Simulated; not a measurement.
## Nudged elastic band, with input and output: CH$_{5}$B$_{2}$Cl

System: CH$_{5}$B$_{2}$Cl, SMILES BCBCl.
Method: RKS PBE-D4/def2-SVPD.

It belongs to a series of runs on one base structure; here: band between the two ends. Figures and captions count atoms from 1; the log counts them from 0 in places.

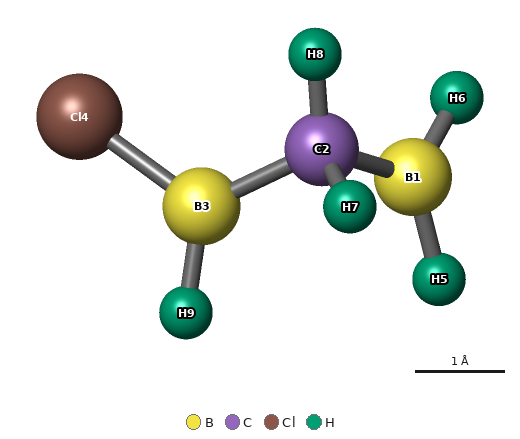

Figure 1. The input geometry (ball-and-stick view, seen at a tilt; atoms are numbered from 1 in the order of the input).

Input:
```yaml
crystal:
  periodic: [false, false, false]
  atoms:
    - { symbol: B, position_ang: [-0.655008, 1.149842, 0.045885] }
    - { symbol: C, position_ang: [0.117287, -0.064244, 0.651164] }
    - { symbol: B, position_ang: [0.564655, -0.949954, -0.549758] }
    - { symbol: Cl, position_ang: [-0.176119, -2.530039, -0.839947] }
    - { symbol: H, position_ang: [-0.083647, 1.926966, -0.691859] }
    - { symbol: H, position_ang: [-1.832783, 1.316977, 0.280551] }
    - { symbol: H, position_ang: [1.083269, 0.366946, 1.011021] }
    - { symbol: H, position_ang: [-0.4193, -0.613989, 1.443849] }
    - { symbol: H, position_ang: [1.401635, -0.602505, -1.350906] }
basis:
  gaussian: { orbitals: def2-SVPD }
hamiltonian:
  xc: pbe
  dispersion: d4
neb:
  order_check: false
  images: 5
  f_tol: 0.05
  max_iterations: 60
  initial_path: idpp
  final_atoms:
    - { symbol: B, position_ang: [-0.47887339, 1.23376981, -0.00296227] }
    - { symbol: C, position_ang: [0.25897348, 0.00273794, 0.611543] }
    - { symbol: B, position_ang: [0.16834209, -1.14195654, -0.44094915] }
    - { symbol: Cl, position_ang: [1.60259159, -1.67256322, -1.33109405] }
    - { symbol: H, position_ang: [0.11857641, 2.26163696, -0.24259762] }
    - { symbol: H, position_ang: [-1.66101993, 1.16255806, -0.26959686] }
    - { symbol: H, position_ang: [1.2808196, 0.20363187, 0.97758564] }
    - { symbol: H, position_ang: [-0.42164351, -0.35219847, 1.42373747] }
    - { symbol: H, position_ang: [-0.86777734, -1.69761641, -0.72566615] }
```

Hardware: 2 threads of Intel Xeon (Granite Rapids), 12 GiB of memory available, shared host.

Run as:
```bash
dft run input.yaml --threads 2 --pin off --max-ram 3072MiB --backend cpu --events-out ev --progress --plain --runs-dir out
```

What the program printed:
```
Engine: dft, x86_64-unknown-linux-gnu
Functional definition: PBE
  parameter kappa = 0.804
  parameter beta = 0.06672455060314922
  exchange = pbe_x(kappa = kappa, mu = beta*pi^2/3)
  correlation = pbe_c(beta = beta)
1083 factors; their error is unknown
mean field evaluation 1: about -14972.1970 eV, gradient 5.2e1 eV
mean field evaluation 2: about -14959.1834 eV, gradient 8.1e1 eV
mean field evaluation 4: about -14979.4668 eV, gradient 4.8e0 eV
mean field evaluation 8: about -14979.4967 eV, gradient 1.4e-1 eV
mean field evaluation 16: about -14979.4968 eV, gradient 3.5e-5 eV
mean field -14979.49679709 eV, -550.4863538255 hartree, gradient 3.5e-5 eV, S^2 0.000000; 0 other end points of the search recorded, 0 dependent functions left out
the calculation of the forces begins
reference -14979.49684565 eV, -550.4863556100 hartree; 19, 19 occupied and 108, 108 virtual orbitals, 1083 factors
1083 factors; their error is unknown
mean field evaluation 32: about -14979.4968 eV, gradient 3.1e-5 eV
mean field -14979.49681914 eV, -550.4863546357 hartree, gradient 3.1e-5 eV, S^2 0.000000; 0 other end points of the search recorded, 0 dependent functions left out
[... from here on the field's lines of each further geometry are left out, up to the last ...]
NEB iter   1: max|band force component| = 1.121e0 eV/Å  barrier→ = 0.2873 eV  barrier← = 0.2874 eV  Δτ_max = 0.1411 Å  (186 SCF iters)
NEB iter   2: max|band force component| = 1.124e0 eV/Å  barrier→ = 0.2008 eV  barrier← = 0.2008 eV  Δτ_max = 0.0702 Å  (155 SCF iters)
NEB iter   3: max|band force component| = 4.047e-1 eV/Å  barrier→ = 0.1359 eV  barrier← = 0.1359 eV  CI = image 3  Δτ_max = 0.0131 Å  (135 SCF iters)
NEB iter   4: max|band force component| = 1.598e-1 eV/Å  barrier→ = 0.1317 eV  barrier← = 0.1318 eV  CI = image 3  Δτ_max = 0.0187 Å  (141 SCF iters)
the calculation of the forces begins
reference -14979.47323332 eV, -550.4854878728 hartree; 19, 19 occupied and 108, 108 virtual orbitals, 1083 factors
1083 factors; their error is unknown
mean field -14979.36859907 eV, -550.4816426351 hartree, gradient 1.6e-5 eV, S^2 0.000000; 1 other end points of the search recorded, 0 dependent functions left out
the calculation of the forces begins
reference -14979.36864941 eV, -550.4816444852 hartree; 19, 19 occupied and 108, 108 virtual orbitals, 1083 factors
NEB iter   5: max|band force component| = 2.967e-2 eV/Å  barrier→ = 0.1309 eV  barrier← = 0.1309 eV  CI = image 3  Δτ_max = 0.0000 Å  (274 SCF iters)
```

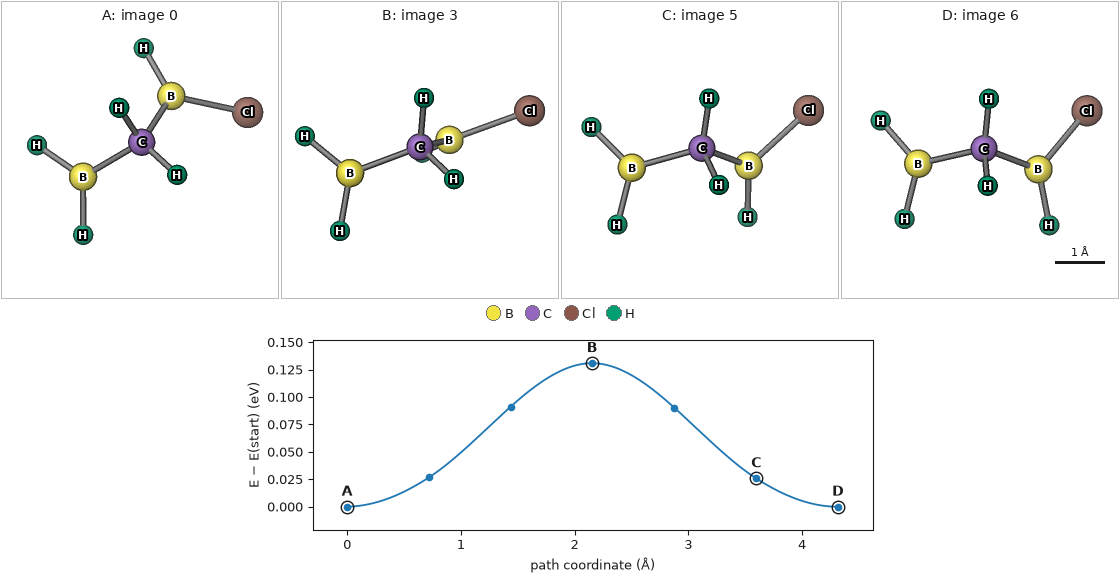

Figure 2. Images of the last band (counted from 0; ball-and-stick, seen at a tilt) above the energy along the path; the line is a cubic interpolation that uses the forces. The highest image is number 3, 0.131 eV above the start and 0.131 eV above the end (the climbing image); start and end have the same energy. The path is 4.32 Å long. The band converged in 5 iterations.

```
Total energy: -14979.52344613 eV, -550.4873331595 hartree
Atom 0 at    -0.489366     1.295570     0.045411 Å, force     0.003415    -0.013244    -0.005491 eV/Å
Atom 1 at     0.064628    -0.031297     0.626132 Å, force     0.003174    -0.003297     0.026371 eV/Å
Atom 2 at     0.327115    -0.990958    -0.594137 Å, force     0.008261    -0.007666    -0.002573 eV/Å
Atom 3 at     0.971826    -2.618219    -0.318175 Å, force    -0.006679     0.014943    -0.001616 eV/Å
Atom 4 at     0.264582     2.181493    -0.303915 Å, force    -0.000410     0.003391    -0.002234 eV/Å
Atom 5 at    -1.680450     1.437707    -0.145535 Å, force    -0.002513     0.004020    -0.001912 eV/Å
Atom 6 at     1.040515     0.043272     1.155693 Å, force    -0.000903    -0.000036    -0.006392 eV/Å
Atom 7 at    -0.626908    -0.591456     1.294326 Å, force    -0.001563     0.000802    -0.005982 eV/Å
Atom 8 at     0.128046    -0.726113    -1.759800 Å, force    -0.002782     0.001087    -0.000172 eV/Å
Dipole moment:    -0.010373     0.056371     0.137305 e Å
this run last wrote the band of iteration 5 to [file]
```

The last band as extended XYZ (Å, eV, eV/Å):
```
9
Properties=species:S:1:pos:R:3:forces:R:3 image=0 energy=-14979.65429
B    -0.6550    1.1498    0.0459    0.0077  -0.0007  -0.0091
C     0.1173   -0.0642    0.6512    0.0029  -0.0020  -0.0017
B     0.5647   -0.9500   -0.5498   -0.0003   0.0049  -0.0017
Cl   -0.1761   -2.5300   -0.8399   -0.0022  -0.0021   0.0013
H    -0.0836    1.9270   -0.6919   -0.0046  -0.0052   0.0057
H    -1.8328    1.3170    0.2806   -0.0061   0.0045   0.0024
H     1.0833    0.3669    1.0110    0.0011   0.0014   0.0032
H    -0.4193   -0.6140    1.4438   -0.0013  -0.0006   0.0011
H     1.4016   -0.6025   -1.3509    0.0028  -0.0002  -0.0012
9
Properties=species:S:1:pos:R:3:forces:R:3 image=1 energy=-14979.62764
B    -0.6177    1.2218    0.0489    0.0050   0.0031   0.0083
C     0.0559   -0.0570    0.6228   -0.0090  -0.0130  -0.0053
B     0.4906   -0.9693   -0.5689    0.0114   0.0073   0.0025
Cl    0.1811   -2.7103   -0.5464   -0.0349  -0.0033  -0.0101
H     0.0549    2.0489   -0.5319   -0.0169  -0.0137  -0.0296
H    -1.8157    1.3929    0.1343   -0.0066   0.0001   0.0228
H     1.0735    0.2425    0.9848    0.0012   0.0093  -0.0071
H    -0.4933   -0.6120    1.4040    0.0074   0.0013   0.0012
H     1.0707   -0.5575   -1.5476    0.0425   0.0089   0.0172
9
Properties=species:S:1:pos:R:3:forces:R:3 image=2 energy=-14979.56312
B    -0.5620    1.2674    0.0509   -0.0019   0.0019   0.0013
C     0.0377   -0.0452    0.6201   -0.0128  -0.0307   0.0062
B     0.4060   -0.9767   -0.5883   -0.0018   0.0074   0.0047
Cl    0.5765   -2.7229   -0.3551   -0.0431  -0.0168   0.0004
H     0.1715    2.1252   -0.3980   -0.0156  -0.0101  -0.0273
H    -1.7624    1.4326   -0.0185   -0.0153   0.0034   0.0267
H     1.0628    0.1230    1.0379    0.0102   0.0179  -0.0197
H    -0.5550   -0.6079    1.3671    0.0145   0.0032   0.0012
H     0.6249   -0.5955   -1.7162    0.0658   0.0237   0.0064
9
Properties=species:S:1:pos:R:3:forces:R:3 image=3 energy=-14979.52340
B    -0.4894    1.2956    0.0454    0.0034  -0.0132  -0.0055
C     0.0646   -0.0313    0.6261    0.0032  -0.0033   0.0264
B     0.3271   -0.9910   -0.5941    0.0083  -0.0077  -0.0026
Cl    0.9718   -2.6182   -0.3182   -0.0067   0.0149  -0.0016
H     0.2646    2.1815   -0.3039   -0.0004   0.0034  -0.0022
H    -1.6804    1.4377   -0.1455   -0.0025   0.0040  -0.0019
H     1.0405    0.0433    1.1557   -0.0009   0.0000  -0.0064
H    -0.6269   -0.5915    1.2943   -0.0016   0.0008  -0.0060
H     0.1280   -0.7261   -1.7598   -0.0028   0.0011  -0.0002
9
Properties=species:S:1:pos:R:3:forces:R:3 image=4 energy=-14979.56391
B    -0.4161    1.3231    0.0386   -0.0056   0.0075   0.0035
C     0.0933   -0.0236    0.6150    0.0281  -0.0284   0.0020
B     0.2601   -1.0330   -0.5754    0.0100   0.0206  -0.0016
Cl    1.3261   -2.4369   -0.4189    0.0447   0.0099  -0.0031
H     0.3461    2.2399   -0.1885    0.0142   0.0123   0.0233
H    -1.5875    1.4523   -0.2558    0.0143   0.0018  -0.0311
H     1.0091   -0.0119    1.2371   -0.0131  -0.0091   0.0021
H    -0.7128   -0.5536    1.1839   -0.0225   0.0118  -0.0152
H    -0.3185   -0.9563   -1.6359   -0.0702  -0.0264   0.0200
9
Properties=species:S:1:pos:R:3:forces:R:3 image=5 energy=-14979.62845
B    -0.3451    1.3254    0.0259   -0.0077   0.0010   0.0119
C     0.0878   -0.0451    0.6197    0.0130  -0.0089  -0.0076
B     0.1965   -1.0822   -0.5437   -0.0117   0.0021   0.0009
Cl    1.5806   -2.1760   -0.6667    0.0282   0.0184  -0.0138
H     0.4333    2.2531   -0.0465    0.0091   0.0044   0.0197
H    -1.4694    1.4653   -0.4104    0.0176  -0.0005  -0.0328
H     0.9716   -0.0540    1.2821   -0.0063  -0.0043   0.0023
H    -0.8080   -0.4726    1.1406   -0.0071   0.0083  -0.0055
H    -0.6473   -1.2139   -1.4009   -0.0352  -0.0204   0.0249
9
Properties=species:S:1:pos:R:3:forces:R:3 image=6 energy=-14979.65431
B    -0.4381    1.2487   -0.0171    0.0017   0.0010  -0.0001
C     0.2742    0.0064    0.6048    0.0012  -0.0010  -0.0034
B     0.1197   -1.1556   -0.4209    0.0007   0.0017   0.0021
Cl    1.5129   -1.7514   -1.3347   -0.0028   0.0010   0.0012
H     0.1864    2.2511   -0.2927   -0.0007   0.0006  -0.0010
H    -1.6283    1.2115   -0.2531   -0.0011  -0.0001   0.0000
H     1.3110    0.1806    0.9414    0.0001  -0.0007   0.0016
H    -0.3970   -0.3093    1.4407   -0.0002  -0.0020  -0.0001
H    -0.9409   -1.6821   -0.6685    0.0010  -0.0005  -0.0004
```

Results in brief:

| quantity | value |
| --- | --- |
| outcome | converged |
| highest image above the start | 0.131 eV |
| highest image above the end | 0.131 eV |
| wall time | 27 s (CPU time 52 s) |
| peak memory | 0.17 GiB |

Remarks:

Whether the highest image is a saddle point, and of what order, was not checked.
